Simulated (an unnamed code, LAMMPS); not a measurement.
# A ladder of settings on glassy 79TiO2-21SiO2 (mol %) (99 atoms), part 2 of 4

Aim: see how far forces, energy, pressure and gap of glassy 79TiO2-21SiO2 (mol %) (99 atoms) move when the settings change, and what each change costs. A setting counts as converged where the r.m.s. difference of forces stays under 1 % of the r.m.s. force.

unnamed code; Kohn-Sham DFT, PBE, PAW (set soft_2), plane waves.

The cell: 26 Ti, 7 Si and 66 O. The quench rate of 50 K/ps is orders of magnitude faster than experiment. The starting topology of bonds comes from the classical model. Only the Γ point is sampled, in a cell whose shortest periodic width is 11 Å.

So far. Step 4 (Accuracy high): Forces differ from the reference by 0.021 meV/Å r.m.s., 0.002 % of their size, well within a tolerance of 1 %.

### Step 5. Cutoff 500 eV

A higher cutoff tests whether the basis of the reference is converged. It goes from 420 to 500 eV.

input.yaml

```yaml
crystal:
  lattice:
    - [11.37601, 0.0, 0.0]
    - [0.0, 11.37601, 0.0]
    - [0.0, 0.0, 11.37601]
  atoms:
    [... the 99 atom lines of step 3 ...]
kpoints:
  mp_grid: { grid: [1, 1, 1] }
hamiltonian:
  xc: pbe
scf:
  occupations: { method: gaussian, width: 0.025 }
output:
  forces: true
  stress: true
  populations: true
  dos:
    method: { smearing: { sigma: 0.08 } }
    de: 0.1
    projected: { site_lists: { O: [O], Si: [Si], Ti: [Ti] } }
  eigenvalues: true
basis:
  ecutwfc: "500 eV"
```

On the command line:

```
dft run input.yaml --threads 4 --pin off --max-ram 8192MiB --backend cpu --events-out ev --progress --plain --runs-dir out
```

Numbers of over 12 decimals in the logs are rounded to 6 here.

Log:

```text
[...]
Crystal: 99 atoms, lattice volume = 1472.210 Å³
Basis set: ecut = 500 eV, 37529 PW (Γ), exchange–correlation on 180×180×180 points (8 copies of the dense FFT grid, shifted against one another)
Bands: 467, of which v1, the nominal top of the filled ones, is band 368 counted from 1 (367 counted from 0)
Symmetry: 1 space group operations
[...]
k-points: 1
[...]
SCF iter   1: F=—  HF=-107008.220586 eV  |F-HF|=—  |Δ(HF+E_count)|=         —  Δρ=4.24e-3  dr2=3.60e-1  ethr=1.77e-3  ⟨swp⟩=6.0  Hψ=1719  notcnv=0  defer=56
[...]
SCF iter  11: F=—  HF=-107008.184542 eV  |F-HF|=—  |Δ(HF+E_count)|=   4.13e-7  Δρ=3.16e-6  dr2=2.00e-7  ethr=1.63e-10  ⟨swp⟩=2.0  Hψ=588  notcnv=0  defer=92
SCF iter  12: F=-107008.184542 eV  HF=-107008.184542 eV  |F-HF|=4.37e-9  |Δ(HF+E_count)|=   1.16e-7  Δρ=2.11e-6  dr2=8.39e-8  ethr=1.36e-11  ⟨swp⟩=10.0  Hψ=2009  notcnv=0
SCF 1 converged in 12 iterations: F = -107008.184542 eV  dr2 = 8.39e-8
[...]
SCF converged after 12 iterations
Free energy (F): -107008.184542 eV
[...]
Internal energy: -107008.184542 eV  (E = F + TS)
E sigma→0 (E₀):  -107008.184542 eV
Fermi energy:    4.858171 eV
[...]
Σ components = -107008.184542   (vs F -107008.184542, Δ=0.00e0)
--- Forces (eV/Å), atoms counted from 1 ---
  atom   1  Ti    -0.10702791    -1.11051176    -0.58338396
  atom   2  Ti     1.62026790    -0.17470042     1.84028809
  atom   3  Ti    -2.24978007     0.97654405     1.83905728
  atom   4  Ti     2.54870141     1.43324939     0.92850757
[...]
atom  99  O      0.38742688    -0.02807343     0.93017548
  max |Σ_I F_I| component: 1.18e-4 eV/Å
--- Stress (GPa, compression-positive) ---
        7.270475      -0.227864       0.148494
       -0.227864       9.687534       0.373672
        0.148494       0.373671       5.795836
  P = ⅓ Tr σ = 7.5846 GPa (75.846 kbar)
--- Band table (eV) ---
[...]
--- Löwdin populations: 99 sites ---
  site symbol       q [e]
     0     Ti     10.6311
     1     Ti     10.6057
     2     Ti     10.6292
[...]
98      O      6.6188
  spilling = 0.005119 (of n_electrons = 736.000000)
```

Elapsed: 25 s, on 4 threads of AMD EPYC 9R14 (Zen 4), shared host; peak memory 2.8 GiB; 91 s of CPU time.

Forces differ from the reference by 0.80 meV/Å r.m.s., 0.077 % of their size, well within a tolerance of 1 %; the energy by -3.8 meV/atom.

### Step 6. Charge +1 (spin polarised)

One electron is taken out with the atoms held, which probes the frontier levels; spin is allowed. Besides, the occupations change to fermi-dirac smearing of 0.025 eV.

input.yaml, the sections that differ from step 5:

```yaml
total_charge: 1
scf:
  occupations: { method: fermi_dirac, width: 0.025 }
  lower_state_search: "off"
output:
  forces: true
  stress: true
  populations: true
  dos:
    method: { smearing: { sigma: 0.15 } }
    de: 0.1
    projected: { site_lists: { O: [O], Si: [Si], Ti: [Ti] } }
  eigenvalues: true
  write_density: true
  write_potential: true
  volumetric_format: npy
magnetization:
  spin_polarized: true
# crystal, kpoints, hamiltonian: as in step 5
# basis: removed
```

Log:

```text
band count auto-derived: 493 (N_el = 735.0; filled up to band 368; 467 by the electrons, moments and atoms)
[...]
Crystal: 99 atoms, lattice volume = 1472.210 Å³
Basis set: ecut = 420 eV, 28671 PW (Γ), exchange–correlation on 160×160×160 points (8 copies of the dense FFT grid, shifted against one another)
Bands: 493, of which v1, the nominal top of the filled ones, is band 368 counted from 1 (367 counted from 0)
Symmetry: 1 space group operations
[...]
k-points: 1
[...]
SCF iter   1: F=—  HF=-107055.670204 eV  |F-HF|=—  |Δ(HF+E_count)|=         —  Δρ=4.41e-2 (↑4.41e-2 ↓4.41e-2)  dr2=2.85e2  dr2_m=0.00e0  M=0.000 μB ∫|m|=0.000 μB  β_m=0.30  ethr=3.10e-3  ⟨swp⟩=6.0  Hψ=1766  notcnv=0  defer=75
[...]
spin=Collinear: Resta preconditioning applied to the charge; magnetization (m = ρ↑ − ρ↓) channel mixes plain (no charge-response kernel on spin).
SCF iter   2: F=—  HF=-107030.003097 eV  |F-HF|=—  |Δ(HF+E_count)|=    2.57e1  Δρ=2.95e-2 (↑2.95e-2 ↓2.95e-2)  dr2=7.28e1  dr2_m=0.00e0  M=0.000 μB ∫|m|=0.000 μB  β_m=0.36  ethr=3.10e-3  ⟨swp⟩=2.0  Hψ=930  notcnv=0  defer=105
SCF iter   3: F=—  HF=-107016.758816 eV  |F-HF|=—  |Δ(HF+E_count)|=    1.32e1  Δρ=1.70e-2 (↑1.70e-2 ↓1.70e-2)  dr2=2.78e1  dr2_m=0.00e0  M=0.000 μB ∫|m|=0.000 μB  β_m=0.52  ethr=3.10e-3  ⟨swp⟩=2.0  Hψ=928  notcnv=0  defer=120
[...]
SCF iter  30: F=-107011.243248 eV  HF=-107011.243248 eV  |F-HF|=5.20e-9  |Δ(HF+E_count)|=  4.22e-10  Δρ=5.30e-7 (↑1.89e-7 ↓5.30e-7)  dr2=7.97e-9  dr2_m=7.67e-10  M=0.877 μB ∫|m|=1.086 μB  β_m=0.37  ethr=3.91e-12  ⟨swp⟩=5.0  Hψ=4133  notcnv=0
SCF iter  31: F=-107011.243248 eV  HF=-107011.243248 eV  |F-HF|=3.64e-10  |Δ(HF+E_count)|=  2.04e-10  Δρ=1.76e-7 (↑9.08e-8 ↓1.76e-7)  dr2=1.08e-9  dr2_m=9.46e-11  M=0.877 μB ∫|m|=1.086 μB  ethr=1.08e-12  ⟨swp⟩=4.5  Hψ=3774  notcnv=0
SCF 1 converged in 31 iterations: F = -107011.243248 eV  dr2 = 1.08e-9
[...]
SCF converged after 31 iterations
Magnetization: 0.8766 μB (367.9383 up, 367.0617 down)
Absolute magnetization: 1.0866 μB (∫|ρ↑−ρ↓|, with the PAW one-centre terms)
[...]
Per-site moments (μB) at R_I (Å): [(-0.00156218, 0.727792), (-0.00152682, 0.727313), (-0.000340722, 0.716653), (-0.00039788, 0.718240), (-0.000837135, [...]
Free energy (F): -107011.243248 eV
[...]
Internal energy: -107011.192478 eV  (E = F + TS)
E sigma→0 (E₀):  -107011.217863 eV
Entropy (-TS):   -0.050770 eV (-0.513 meV/atom)
Fermi energy:    3.351614 eV
[...]
Σ components = -107011.243248   (vs F -107011.243248, Δ=0.00e0)
--- Forces (eV/Å), atoms counted from 1 ---
  atom   1  Ti    -0.01030490    -1.26953519    -0.49845502
  atom   2  Ti     1.52683541    -0.15393713     1.64827509
  atom   3  Ti    -2.17920155     1.05138976     1.95028132
  atom   4  Ti     2.60512325     1.47838985     1.02590932
[...]
atom  99  O      0.37134593    -0.19495062     0.96492384
  max |Σ_I F_I| component: 4.51e-5 eV/Å
--- Stress (GPa, compression-positive) ---
        7.601836      -0.264339       0.090591
       -0.264339      10.033536       0.354022
        0.090590       0.354021       6.143973
  P = ⅓ Tr σ = 7.9264 GPa (79.264 kbar)
--- Band table (eV) ---
[...]
--- Löwdin populations: 99 sites ---
  site symbol       q [e]    m [muB]
     0     Ti     10.6207    -0.0035
     1     Ti     10.5936    -0.0035
     2     Ti     10.6193    -0.0007
[...]
98      O      6.6131     0.0016
  spilling = 0.005040 (of n_electrons = 735.000000)
```

Wall time 75 s (4 threads); peak memory 3.8 GiB; 4.8 min of CPU time.

The program notes that spin was on with no starting moments.

Keys that differ from the reference: magnetization.spin_polarized = true, scf.lower_state_search = "off", scf.occupations.method = "fermi_dirac" and total_charge = 1.

Forces differ from the reference by 112 meV/Å r.m.s., 11 % of their size. It took 75 s and 31 cycles; the reference's time can't be set against it, since the two runs asked for unlike analyses. The charged cell sits on a uniform background, and 5 levels, counted over both spins, are partly filled, with a moment of 0.88 μB; smearing, self-interaction or a start without moments can each leave the charge so.

Numbers from this run:

```
free energy                             : -107011.2432 eV
free energy per atom                    : -1080.9216 eV/atom
SCF cycles                              : 31
pressure                                : 7.926 GPa
r.m.s. force component                  : 1.011 eV/Å
longest force                           : 3.956 eV/Å
Fermi energy                            : 3.352 eV
levels partly filled by over 2 per cent : 5
total moment                            : 0.8766 μB
absolute moment                         : 1.087 μB
spilling of the projection              : 0.00504
```

Length of the force by element and coordination:

```tsv
element	coordination	atoms	mean length of the force (eV/Å)	spread	least	most
O	all	66	1.44	0.635	0.111	3.01
O	2	60	1.48	0.647	0.111	3.01
O	3	6	1.02	0.231	0.722	1.26
Si	all	7	1.65	0.516	0.780	2.32
Ti	all	26	1.98	0.810	0.59	3.96
Ti	4	20	1.91	0.831	0.59	3.96
Ti	5	6	2.23	0.681	1.25	3.17
```

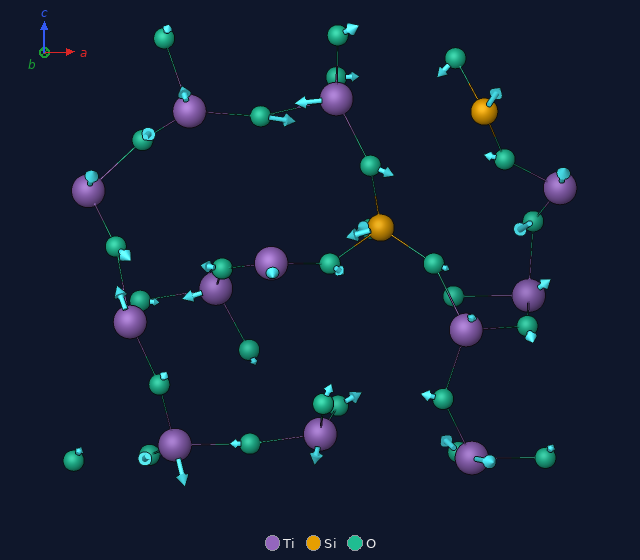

Forces as arrows; the longest in the cell is 3.96 eV/Å. Drawn is a slice 4 Å thick, seen along the normal of the ac plane. Bonds to atoms that aren't drawn are left out.

Löwdin charges by element and coordination (they lack the spilled electrons, 0.037 e an atom on average):

```tsv
element	coordination	atoms	mean charge (e)	spread	least	most
O	all	66	-0.645	0.0627	-0.800	-0.524
O	2	60	-0.643	0.0653	-0.800	-0.524
O	3	6	-0.660	0.018	-0.688	-0.637
Si	all	7	1.72	0.0228	1.69	1.76
Ti	all	26	1.35	0.0317	1.28	1.41
Ti	4	20	1.36	0.034	1.28	1.41
Ti	5	6	1.34	0.0157	1.31	1.35
```

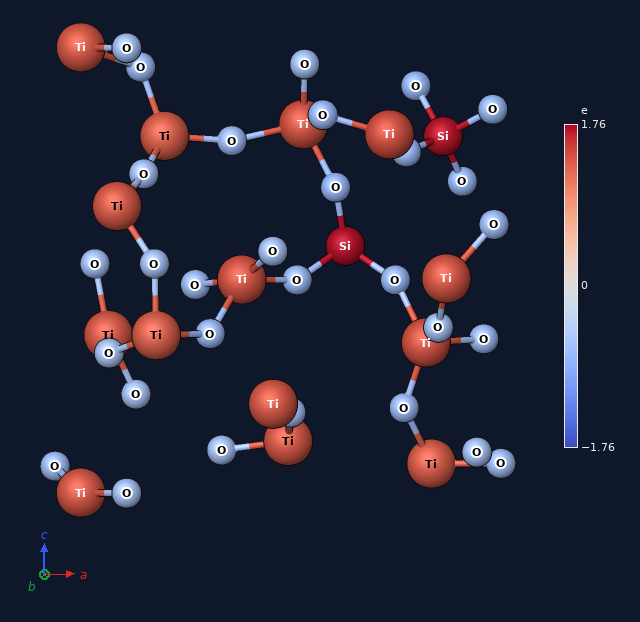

Atoms coloured by Löwdin charge. Drawn is a slice 4 Å thick, seen along the normal of the ac plane. Bonds to atoms that aren't drawn are left out.

Magnetic moments by element and coordination:

```tsv
element	coordination	atoms	mean moment (μB)	spread	least	most
O	all	66	0.0118	0.0166	3.0e-4	0.0903
O	2	60	0.0103	0.0137	3.0e-4	0.0674
O	3	6	0.0266	0.0301	0.001	0.0903
Si	all	7	-1.0e-4	1.0e-4	-4.0e-4	0
Ti	all	26	-0.002	0.0018	-0.0069	-1.0e-4
Ti	4	20	-0.0017	0.0015	-0.0061	-1.0e-4
Ti	5	6	-0.0028	0.0023	-0.0069	-4.0e-4
```

States in the cell by windows of 1 eV, zero at the Fermi level; the larger projections on atomic orbitals stand beside the total:

```tsv
from (eV)	to (eV)	total up	total down	O p	Ti d	O s
-18	-17	7.1	6.9	0.2	0.3	10.7
-17	-16	33.0	32.6	0.3	3.4	53.2
-16	-15	20.2	21.0	0.1	3.2	35.6
-15	-8	0.0	0.0	0.0	0.0	0.0
-8	-7	1.1	1.1	1.4	0.0	0.1
-7	-6	4.5	4.5	5.8	0.7	0.8
-6	-5	2.3	2.3	3.2	0.4	0.2
-5	-4	19.4	19.2	27.7	5.4	0.5
-4	-3	42.0	41.5	58.6	20.6	0.3
-3	-2	48.5	48.5	76.9	15.9	0.7
-2	-1	42.4	42.0	74.0	7.5	0.6
-1	0	37.5	37.7	70.2	3.6	0.3
0	1	0.4	1.2	1.6	0.1	0.0
1	2	0.0	0.0	0.0	0.0	0.0
2	3	1.7	1.7	0.3	2.9	0.0
3	4	27.8	27.8	5.6	46.8	0.9
4	5	34.5	34.5	11.0	52.1	2.1
```

Between -26 and -18 eV lie 11 more states.

The stored curve holds about 526 of the 735 electrons; the rest, give or take the few that broadening carries across the Fermi level, lie in deeper levels below its range.

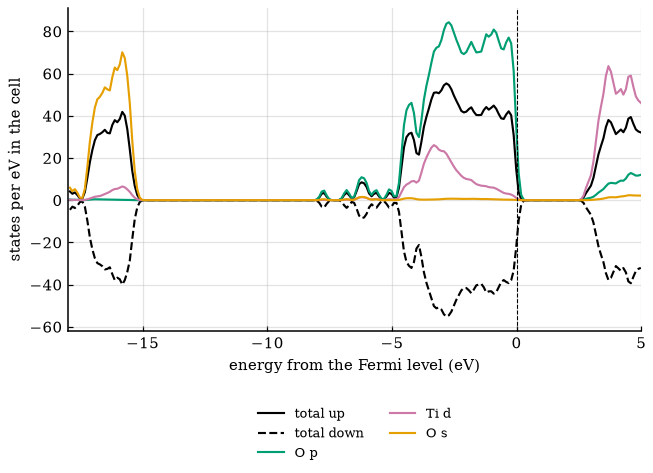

Total and projected density of states, with the broadening of the input. Down spins are drawn downwards.

The levels nearest the highest filled one (over half full), pooled over k-points and spins:

```tsv
level less the highest filled one (eV)	occupation
-0.0739	0.984
-0.0724	0.983
-0.0566	0.969
-0.0563	0.969
-0.0402	0.942
0	0.764
0.0385	0.41
2.88	0
2.88	0
3.06	0
3.07	0
3.17	0
```

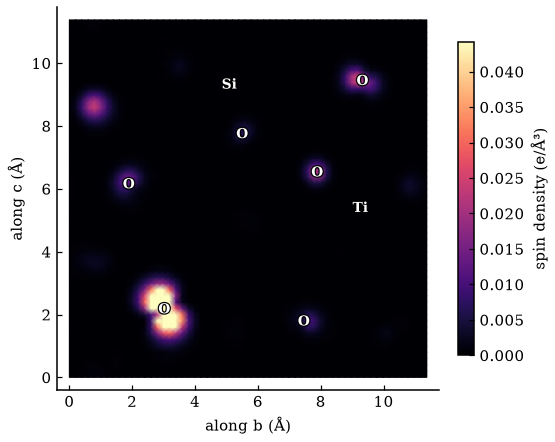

Spin density in the bc plane at fractional x = 0.117, with atoms of Ti and Si and O within 0.2 Å of it. The map starts off the cell's origin, so that atoms lie inside it.

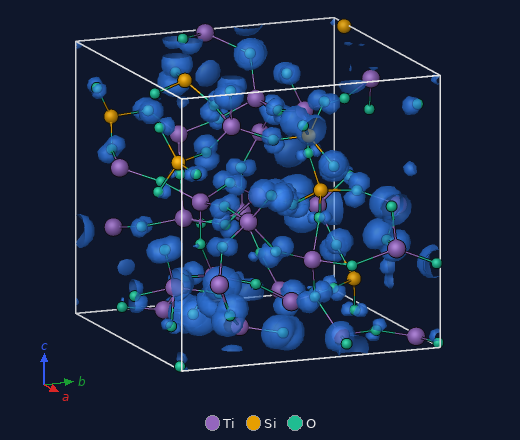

Surface of spin density = 0.0036 e/Å³, which holds about 70 % of the integral of its size. Bonds to atoms that aren't drawn are left out.

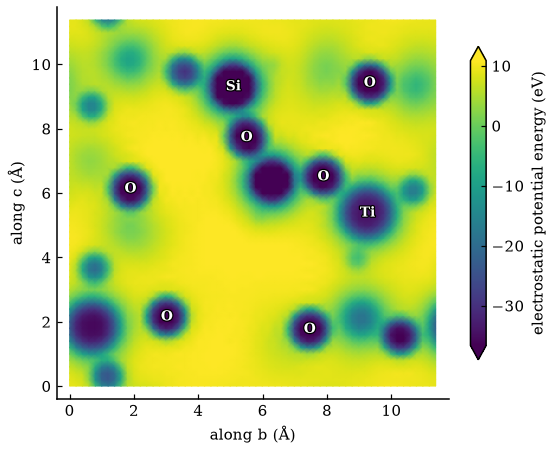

Electrostatic potential energy in the bc plane at fractional x = 0.117, with atoms of Ti and Si and O within 0.2 Å of it. With pseudopotentials it is smooth inside the atoms' cores, unlike the true potential. The map starts off the cell's origin, so that atoms lie inside it.

### Step 7. R2SCAN+rVV10 (500 eV)

The model changes to r2SCAN+rVV10: the semilocal functional is swapped along with the treatment of dispersion, so the differences belong to both. Besides, the cutoff goes from 420 to 500 eV.

This step: Kohn-Sham DFT, r2SCAN+rVV10, PAW (set soft_2), plane waves (unnamed code).

input.yaml, the sections that differ from step 6:

```yaml
hamiltonian:
  xc: r2scan
  dispersion: rvv10
scf:
  occupations: { method: gaussian, width: 0.025 }
output:
  forces: true
  stress: true
  populations: true
  dos:
    method: { smearing: { sigma: 0.1 } }
    de: 0.1
    projected: { site_lists: { O: [O], Si: [Si], Ti: [Ti] } }
  eigenvalues: true
# crystal, kpoints: as in step 6
# total_charge: removed
# magnetization: removed
```

Log:

```text
[...]
Crystal: 99 atoms, lattice volume = 1472.210 Å³
Basis set: ecut = 500 eV, 37529 PW (Γ), exchange–correlation on 384×384×384 points (64 copies of the dense FFT grid, shifted against one another)
Bands: 467, of which v1, the nominal top of the filled ones, is band 368 counted from 1 (367 counted from 0)
Symmetry: 1 space group operations
[...]
k-points: 1
[...]
rVV10 density: all electrons in the spheres
[...]
SCF iter   1: F=—  HF=-107197.529883 eV  |F-HF|=—  |Δ(HF+E_count)|=         —  Δρ=1.88e-2  dr2=6.42e0  dr2_τ=7.08e0  ethr=1.77e-3  ⟨swp⟩=6.0  Hψ=1731  notcnv=0  defer=56
[...]
SCF iter  12: F=—  HF=-107198.309928 eV  |F-HF|=—  |Δ(HF+E_count)|=   1.30e-7  Δρ=3.23e-6  dr2=1.91e-7  dr2_τ=1.66e-8  ethr=1.04e-10  ⟨swp⟩=2.0  Hψ=593  notcnv=0  defer=92
SCF iter  13: F=-107198.309928 eV  HF=-107198.309928 eV  |F-HF|=3.52e-8  |Δ(HF+E_count)|=   9.32e-8  Δρ=2.11e-6  dr2=6.99e-8  dr2_τ=8.08e-9  ethr=1.36e-11  ⟨swp⟩=11.0  Hψ=2033  notcnv=0
SCF 1 converged in 13 iterations: F = -107198.309928 eV  dr2 = 6.99e-8
[...]
SCF converged after 13 iterations
Free energy (F): -107198.309928 eV
[...]
Internal energy: -107198.309928 eV  (E = F + TS)
E sigma→0 (E₀):  -107198.309928 eV
Fermi energy:    4.639155 eV
[...]
Σ components = -107198.309928   (vs F -107198.309928, Δ=0.00e0)
--- Forces (eV/Å), atoms counted from 1 ---
  atom   1  Ti    -0.06684714    -1.13658665    -0.64764092
  atom   2  Ti     1.68199622    -0.20992279     1.93804443
  atom   3  Ti    -2.34410302     0.94398617     1.92183348
  atom   4  Ti     2.55687199     1.49276900     0.93747862
[...]
atom  99  O      0.33541449    -0.06541949     0.92539203
  max |Σ_I F_I| component: 1.28e-4 eV/Å
--- Stress (GPa, compression-positive) ---
        3.235347      -0.261490       0.223797
       -0.261490       5.578227       0.470231
        0.223795       0.470231       1.636533
  P = ⅓ Tr σ = 3.4834 GPa (34.834 kbar)
--- Band table (eV) ---
[...]
--- Löwdin populations: 99 sites ---
  site symbol       q [e]
     0     Ti     10.5469
     1     Ti     10.5217
     2     Ti     10.5453
[...]
98      O      6.6571
  spilling = 0.005208 (of n_electrons = 736.000000)
```

Elapsed: 2.3 min, on 4 threads; peak memory 5.5 GiB.

Keys that differ from the reference: hamiltonian.dispersion = "rvv10" and hamiltonian.xc = "r2scan".

Forces differ from the reference by 87 meV/Å r.m.s., 8.4 % of their size; the pressure by -4.1 GPa and the gap by +0.35 eV. It took 2.3 min and 13 cycles; the reference's time can't be set against it, since the two runs asked for unlike analyses.

(Part 2 of 4 ends here.)

[Logs are printed without paths, hosts, clocks, repeated set-up lines and the standing remarks that a program may print on its own settings, such as how far it seeks lower states.]

[Hosts, paths, dates, database ids (printed as entryN), source tags and the programs' standing remarks are cut or masked in the printed files.]
